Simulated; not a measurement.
# Run report: ZrNH4O2F, molecular dynamics (part 1 of 2)

ZrNH4O2F, computed with RHF/def2-SVP.

One setting was made poor on purpose. It belongs to a series of runs on one base structure; here: dynamics from the start.

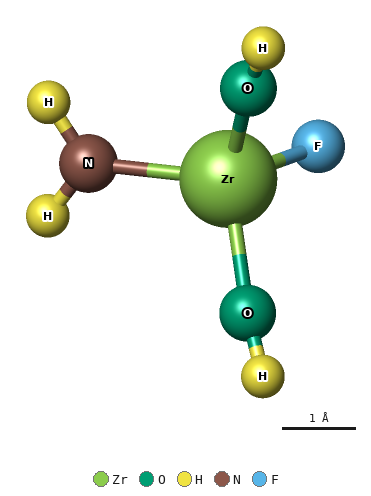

The input geometry (ball-and-stick view, seen at a tilt). Sticks mark near contacts.

**Input**
```yaml
crystal:
  periodic: [false, false, false]
  atoms:
    - { symbol: Zr, position_ang: [-0.117779, -0.122958, -0.075179] }
    - { symbol: O, position_ang: [-0.198916, -0.298973, 1.842727] }
    - { symbol: H, position_ang: [-0.325334, -0.354395, 2.771803] }
    - { symbol: "N", position_ang: [1.850316, 0.046663, -0.618099] }
    - { symbol: H, position_ang: [2.636247, -0.341513, -0.124649] }
    - { symbol: H, position_ang: [2.199331, 0.53418, -1.425921] }
    - { symbol: O, position_ang: [-1.064276, 1.395098, -0.792714] }
    - { symbol: H, position_ang: [-1.597631, 2.115796, -1.072692] }
    - { symbol: F, position_ang: [-0.880257, -1.723497, -0.849175] }
basis:
  gaussian: { orbitals: def2-SVP }
hamiltonian:
  xc: hf
md:
  timestep: 2.0
  n_steps: 40
  ensemble: nvt_langevin
  temperature: 1500.0
  initial_velocities: maxwell_boltzmann
  seed: 550283
  friction: 0.001
```

Machine: 2 threads of Arm Neoverse V1, 24 GiB of memory available, shared host.

Command:
```bash
dft run input.yaml --threads 2 --pin off --max-ram 3072MiB --backend cpu --events-out ev --progress --plain --runs-dir out
```

**What the program printed**
```
Engine: dft, aarch64-unknown-linux-gnu
Functional definition: HF
  exchange = exact_x
  correlation = 0
1145 factors; integrals over basis functions are off by at most 6.9e-4 eV
mean field evaluation 1: about -9583.5681 eV, gradient 6.6e1 eV
mean field evaluation 2: about -9583.6655 eV, gradient 6.6e1 eV
mean field evaluation 4: about -9591.6281 eV, gradient 3.0e0 eV
mean field evaluation 8: about -9591.6918 eV, gradient 3.0e-1 eV
mean field -9591.69210307 eV, -352.4881833055 hartree, gradient 6.7e-5 eV, S^2 0.000000; 0 other end points of the search recorded, 0 dependent functions left out
the calculation of the forces begins
reference -9591.69210307 eV, -352.4881833055 hartree; 24, 24 occupied and 83, 83 virtual orbitals, 1145 factors
md step     0: t =     0.00 fs  T =  1333.3 K  F+E_penalty+E_count = -9591.69210307 eV  E_kin = 1.551120 eV  (39 SCF iters)
these checks for a lower state are left out or cut short: starts, cluster_reference, orbital_swaps, neighbouring_geometries, increment
1145 factors; integrals over basis functions are off by at most 9.8e-4 eV
mean field evaluation 16: about -9591.2389 eV, gradient 1.2e0 eV
mean field -9591.24194814 eV, -352.4716404170 hartree, gradient 1.1e-5 eV, S^2 0.000000; 0 other end points of the search recorded, 0 dependent functions left out
[... from here on the field's lines of each further geometry are left out, up to the last ...]
md step     1: t =     2.00 fs  T =  1160.1 K  F+E_penalty+E_count = -9591.24194814 eV  E_kin = 1.349571 eV  (37 SCF iters)
md step     2: t =     4.00 fs  T =  1179.3 K  F+E_penalty+E_count = -9591.42082634 eV  E_kin = 1.371927 eV  (37 SCF iters)
md step     3: t =     6.00 fs  T =   884.8 K  F+E_penalty+E_count = -9590.98286631 eV  E_kin = 1.029304 eV  (38 SCF iters)
md step     4: t =     8.00 fs  T =  1020.5 K  F+E_penalty+E_count = -9591.26597285 eV  E_kin = 1.187180 eV  (38 SCF iters)
md step     5: t =    10.00 fs  T =   872.9 K  F+E_penalty+E_count = -9590.67445257 eV  E_kin = 1.015480 eV  (37 SCF iters)
md step     6: t =    12.00 fs  T =   913.1 K  F+E_penalty+E_count = -9590.70211002 eV  E_kin = 1.062283 eV  (37 SCF iters)
md step     7: t =    14.00 fs  T =   678.3 K  F+E_penalty+E_count = -9590.38082909 eV  E_kin = 0.789135 eV  (38 SCF iters)
md step     8: t =    16.00 fs  T =   992.1 K  F+E_penalty+E_count = -9590.94848529 eV  E_kin = 1.154207 eV  (38 SCF iters)
md step     9: t =    18.00 fs  T =   818.2 K  F+E_penalty+E_count = -9589.93505156 eV  E_kin = 0.951891 eV  (38 SCF iters)
md step    10: t =    20.00 fs  T =  1580.2 K  F+E_penalty+E_count = -9590.23040001 eV  E_kin = 1.838309 eV  (37 SCF iters)
md step    11: t =    22.00 fs  T =   687.2 K  F+E_penalty+E_count = -9589.09066114 eV  E_kin = 0.799419 eV  (41 SCF iters)
md step    12: t =    24.00 fs  T =  1410.0 K  F+E_penalty+E_count = -9589.96919625 eV  E_kin = 1.640299 eV  (40 SCF iters)
md step    13: t =    26.00 fs  T =  1643.5 K  F+E_penalty+E_count = -9591.06260461 eV  E_kin = 1.912003 eV  (37 SCF iters)
md step    14: t =    28.00 fs  T =  2445.1 K  F+E_penalty+E_count = -9588.85512564 eV  E_kin = 2.844507 eV  (37 SCF iters)
md step    15: t =    30.00 fs  T =  7406.8 K  F+E_penalty+E_count = -9587.68876195 eV  E_kin = 8.616634 eV  (82 SCF iters)
md step    16: t =    32.00 fs  T =  4699.7 K  F+E_penalty+E_count = -9584.48602703 eV  E_kin = 5.467395 eV  (51 SCF iters)
md step    17: t =    34.00 fs  T =  3357.7 K  F+E_penalty+E_count = -9583.19559229 eV  E_kin = 3.906164 eV  (66 SCF iters)
md step    18: t =    36.00 fs  T =  2619.4 K  F+E_penalty+E_count = -9582.35602582 eV  E_kin = 3.047309 eV  (159 SCF iters)
md step    19: t =    38.00 fs  T =  2182.3 K  F+E_penalty+E_count = -9581.89191030 eV  E_kin = 2.538804 eV  (64 SCF iters)
md step    20: t =    40.00 fs  T =  1933.5 K  F+E_penalty+E_count = -9581.57209181 eV  E_kin = 2.249284 eV  (65 SCF iters)
md step    21: t =    42.00 fs  T =  1747.7 K  F+E_penalty+E_count = -9581.38680547 eV  E_kin = 2.033153 eV  (62 SCF iters)
md step    22: t =    44.00 fs  T =  1695.8 K  F+E_penalty+E_count = -9581.29465855 eV  E_kin = 1.972763 eV  (68 SCF iters)
md step    23: t =    46.00 fs  T =  1591.6 K  F+E_penalty+E_count = -9581.13887947 eV  E_kin = 1.851591 eV  (70 SCF iters)
md step    24: t =    48.00 fs  T =  1513.9 K  F+E_penalty+E_count = -9581.02711434 eV  E_kin = 1.761193 eV  (67 SCF iters)
md step    25: t =    50.00 fs  T =  1487.2 K  F+E_penalty+E_count = -9581.02214343 eV  E_kin = 1.730103 eV  (68 SCF iters)
md step    26: t =    52.00 fs  T =  1331.1 K  F+E_penalty+E_count = -9580.83540732 eV  E_kin = 1.548566 eV  (66 SCF iters)
md step    27: t =    54.00 fs  T =  1308.9 K  F+E_penalty+E_count = -9580.81365628 eV  E_kin = 1.522705 eV  (64 SCF iters)
md step    28: t =    56.00 fs  T =  1143.3 K  F+E_penalty+E_count = -9580.51998167 eV  E_kin = 1.330101 eV  (67 SCF iters)
md step    29: t =    58.00 fs  T =  1074.5 K  F+E_penalty+E_count = -9580.48453004 eV  E_kin = 1.250027 eV  (68 SCF iters)
md step    30: t =    60.00 fs  T =   933.4 K  F+E_penalty+E_count = -9580.29942406 eV  E_kin = 1.085806 eV  (70 SCF iters)
md step    31: t =    62.00 fs  T =   897.1 K  F+E_penalty+E_count = -9580.24146011 eV  E_kin = 1.043578 eV  (68 SCF iters)
md step    32: t =    64.00 fs  T =   870.6 K  F+E_penalty+E_count = -9580.22794282 eV  E_kin = 1.012747 eV  (72 SCF iters)
md step    33: t =    66.00 fs  T =   917.3 K  F+E_penalty+E_count = -9580.20475881 eV  E_kin = 1.067088 eV  (67 SCF iters)
md step    34: t =    68.00 fs  T =  1003.5 K  F+E_penalty+E_count = -9580.32287489 eV  E_kin = 1.167366 eV  (67 SCF iters)
md step    35: t =    70.00 fs  T =  1015.7 K  F+E_penalty+E_count = -9580.39679637 eV  E_kin = 1.181592 eV  (66 SCF iters)
md step    36: t =    72.00 fs  T =  1078.6 K  F+E_penalty+E_count = -9580.40352367 eV  E_kin = 1.254736 eV  (66 SCF iters)
md step    37: t =    74.00 fs  T =  1168.0 K  F+E_penalty+E_count = -9580.53092771 eV  E_kin = 1.358759 eV  (63 SCF iters)
md step    38: t =    76.00 fs  T =  1202.1 K  F+E_penalty+E_count = -9580.52039797 eV  E_kin = 1.398505 eV  (65 SCF iters)
md step    39: t =    78.00 fs  T =  1232.4 K  F+E_penalty+E_count = -9580.60334987 eV  E_kin = 1.433645 eV  (65 SCF iters)
the calculation of the forces begins
reference -9580.48235944 eV, -352.0762328254 hartree; 24, 24 occupied and 83, 83 virtual orbitals, 1140 factors
1140 factors; integrals over basis functions are off by at most 6.3e-4 eV
mean field evaluation 544: about -9573.5314 eV, gradient 3.0e1 eV
mean field evaluation 576: about -9576.7314 eV, gradient 1.0e1 eV
mean field evaluation 608: about -9580.4636 eV, gradient 3.1e-1 eV
mean field evaluation 640: about -9577.3497 eV, gradient 1.6e0 eV
mean field evaluation 672: about -9580.4621 eV, gradient 1.5e0 eV
mean field -9580.48235944 eV, -352.0762328254 hartree, gradient 3.3e-6 eV, S^2 0.000000; 3 other end points of the search recorded, 0 dependent functions left out
the calculation of the forces begins
reference -9580.48235944 eV, -352.0762328254 hartree; 24, 24 occupied and 83, 83 virtual orbitals, 1140 factors
md step    40: t =    80.00 fs  T =  1187.8 K  F+E_penalty+E_count = -9580.48235944 eV  E_kin = 1.381781 eV  (345 SCF iters)
```

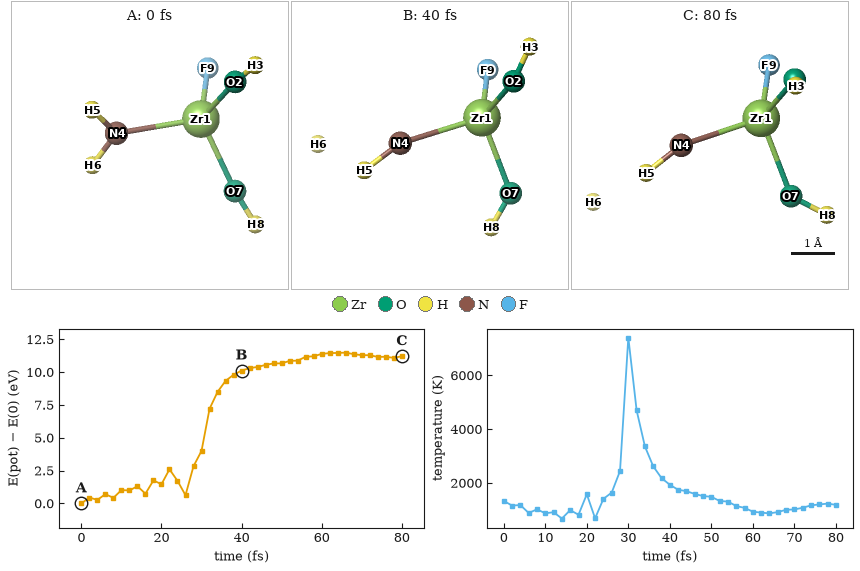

Frames of the molecular dynamics (ball-and-stick, seen at a tilt) above the curves, on which the letters mark them. The trajectory kept here has 41 frames over 80 fs. The temperature starts at 1333 K, ranges from 678 to 7407 K and averages 1254 K over the second half. The potential energy ends 11.210 eV above its first value. After an unweighted best fit of the last frame on the first, the root-mean-square displacement is 1.91 Å, and H6 has moved furthest (5.01 Å).

```
Total energy: -9580.48235944 eV, -352.0762328254 hartree
Atom 0 at    -0.259576    -0.168189    -0.148108 Å, force     0.177580     1.915623     0.029918 eV/Å
Atom 1 at    -0.333450     0.268984     1.774938 Å, force    -0.806716    -2.424973    -2.864540 eV/Å
Atom 2 at    -0.153727     0.987840     2.286833 Å, force     0.599373     2.362528     1.960701 eV/Å
Atom 3 at     1.493811     0.744946    -0.809178 Å, force     0.982229     0.725904    -1.157895 eV/Å
Atom 4 at     2.124596     1.295148    -1.447356 Å, force    -1.155045    -1.239312     1.189178 eV/Å
Atom 5 at     1.196710    -3.154826    -7.096655 Å, force     0.002043     0.070089     0.124512 eV/Å
Atom 6 at    -1.483420     0.867865    -1.328523 Å, force    -0.354389    -0.736642     1.090225 eV/Å
Atom 7 at    -2.407975     1.092057    -1.387173 Å, force     0.585504    -0.033494    -0.147977 eV/Å
Atom 8 at    -0.488224    -2.051453    -0.221316 Å, force    -0.030579    -0.639723    -0.224122 eV/Å
Dipole moment:    -0.108144     0.799230     0.443291 e Å
```

**Trajectory as extended XYZ (Å, eV, eV/Å), 22 of the 41 frames kept, from step=0 to step=40**
```
9
Properties=species:S:1:pos:R:3:forces:R:3 step=0 time_fs=0.0 energy=-9591.69210 temperature=1333.3
Zr   -0.1178   -0.1230   -0.0752    0.0025  -0.0018  -0.0013
O    -0.1989   -0.2990    1.8427   -0.0022  -0.0009   0.0010
H    -0.3253   -0.3544    2.7718    0.0016   0.0001  -0.0026
N     1.8503    0.0467   -0.6181    0.0172   0.0078  -0.0055
H     2.6362   -0.3415   -0.1246   -0.0108   0.0034  -0.0056
H     2.1993    0.5342   -1.4259   -0.0064  -0.0095   0.0121
O    -1.0643    1.3951   -0.7927   -0.0038  -0.0006   0.0012
H    -1.5976    2.1158   -1.0727    0.0027   0.0000  -0.0007
F    -0.8803   -1.7235   -0.8492   -0.0007   0.0014   0.0016
9
Properties=species:S:1:pos:R:3:forces:R:3 step=2 time_fs=4.0 energy=-9591.42083 temperature=1179.3
Zr   -0.1098   -0.1163   -0.0654   -1.2306  -1.1437  -0.5294
O    -0.1999   -0.2724    1.8603    0.2384   0.0687  -0.4780
H    -0.1986   -0.4348    2.7799   -0.0691  -0.0117   0.3568
N     1.7974    0.0955   -0.6821    3.7659   0.2958  -1.3605
H     2.5793   -0.2002   -0.0605   -1.1994   0.2951  -0.5685
H     2.3422    0.4056   -1.5564   -1.9223  -0.6610   2.0534
O    -1.0876    1.3583   -0.8114   -0.2147   0.4772  -0.2148
H    -1.4613    2.1290   -1.2146    0.1176  -0.3904   0.2362
F    -0.8787   -1.7838   -0.8430    0.5141   1.0700   0.5047
9
Properties=species:S:1:pos:R:3:forces:R:3 step=4 time_fs=8.0 energy=-9591.26597 temperature=1020.5
Zr   -0.1039   -0.1120   -0.0584   -1.7104  -1.9406  -1.0507
O    -0.1968   -0.2455    1.8722    0.7150  -0.8796   2.8768
H    -0.0878   -0.5329    2.8246   -0.4438   0.9838  -3.0048
N     1.7682    0.1440   -0.7490    1.4311  -0.3365   0.5362
H     2.4581   -0.0743   -0.0291   -0.1670   0.1267  -0.2804
H     2.3092    0.2878   -1.5884   -0.4744   0.0884   0.0480
O    -1.1074    1.3264   -0.8347    0.0204  -0.1258   0.2049
H    -1.3189    2.0984   -1.3163   -0.2087   0.3121  -0.1516
F    -0.8761   -1.8373   -0.8348    0.8378   1.7715   0.8216
9
Properties=species:S:1:pos:R:3:forces:R:3 step=6 time_fs=12.0 energy=-9590.70211 temperature=913.1
Zr   -0.1014   -0.1117   -0.0541   -1.9237  -2.2701  -1.4129
O    -0.1863   -0.2201    1.8910   -0.4900   2.2108  -5.5856
H    -0.0404   -0.5549    2.6800    0.8245  -2.0945   5.3745
N     1.7429    0.1944   -0.8012    2.1187  -0.4927  -2.5135
H     2.3508    0.0553    0.0029    0.6438   0.1531  -0.6775
H     2.3037    0.1632   -1.7646   -1.9237   0.1660   3.7143
O    -1.1280    1.2928   -0.8669   -0.1503   0.7216  -0.2539
H    -1.1907    2.0710   -1.4108   -0.0941  -0.5099   0.3897
F    -0.8678   -1.8752   -0.8185    0.9948   2.1155   0.9648
9
Properties=species:S:1:pos:R:3:forces:R:3 step=8 time_fs=16.0 energy=-9590.94849 temperature=992.1
Zr   -0.1025   -0.1159   -0.0530   -1.8629  -2.2270  -1.6218
O    -0.1744   -0.1885    1.8921    1.0861  -1.4423   2.6240
H     0.0277   -0.6444    2.7649   -0.7694   1.5839  -2.7599
N     1.7209    0.2384   -0.8545    1.1137  -0.6248   1.2941
H     2.3591    0.1869   -0.0295   -0.1476   0.2023  -1.5424
H     2.2176    0.0889   -1.7316   -0.2089   0.2336   0.8092
O    -1.1546    1.2653   -0.9020   -0.0427   0.0809   0.2650
H    -1.0627    2.0136   -1.4660   -0.1573   0.0627  -0.0242
F    -0.8467   -1.8971   -0.7930    0.9891   2.1308   0.9559
9
Properties=species:S:1:pos:R:3:forces:R:3 step=10 time_fs=20.0 energy=-9590.23040 temperature=1580.2
Zr   -0.1069   -0.1257   -0.0566   -2.1047  -1.8085  -1.2682
O    -0.1602   -0.1604    1.9011    0.4326  -0.0681  -0.3506
H     0.0383   -0.6367    2.6911   -0.1501   0.1890   0.0307
N     1.6884    0.2820   -0.8724    2.9353  -2.1965  -4.9448
H     2.4098    0.3433   -0.1935    1.0226   0.2684   0.4017
H     2.2644   -0.0864   -1.9152   -2.9333   1.8353   4.9460
O    -1.1827    1.2429   -0.9390    0.0686  -0.1906   0.4829
H    -0.9607    1.9534   -1.5153   -0.1360   0.1418  -0.0975
F    -0.8180   -1.9006   -0.7614    0.8650   1.8291   0.7998
```

Run time: the run behind this (9 atoms in its input) needed 67 s on 2 threads of Arm Neoverse V1. The machine was shared with other jobs. The program was a development build.
